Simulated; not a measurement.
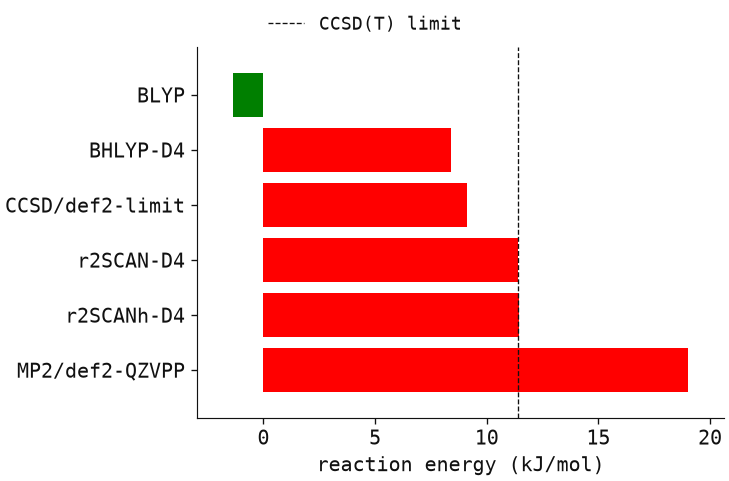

Electronic reaction energy of BH₂Cl (BCl) + C₂H₇NZn (NC[CH2][ZnH]) → ZnBH₂Cl (Cl[BH][ZnH]) + C₂H₇N (CCN) (SMILES in brackets) at several levels (functionals in def2-TZVPP unless a basis is named), isolated molecules at PBE0-D4 triple-zeta geometries, minima by their frequencies, no zero-point or thermal terms. The line is frozen-core CCSD(T) at the basis limit (MP2 extrapolated from triple and quadruple zeta, plus CCSD(T) less MP2 in a smaller set). Choice of cores on heavy atoms: Zn/Cu 3s3p. No dispersion term is added to BLYP. The distance of MP2/def2-QZVPP to the limit includes basis error.

What range do the values span, the line included?

Answer. From −1.4 kJ/mol (BLYP) to 19.0 kJ/mol (MP2/def2-QZVPP).

What do zero-point energy and temperature add?

Answer. Zero-point change 6.3 kJ/mol; at 298.15 K and 1 bar the CCSD(T) limit plus thermal terms gives an enthalpy of reaction of 17.7 and a free energy of 13.2 kJ/mol (harmonic PBE0-D4 modes, ideal gas).

Caveats: no scalar relativity up to krypton; one conformer of each flexible molecule.
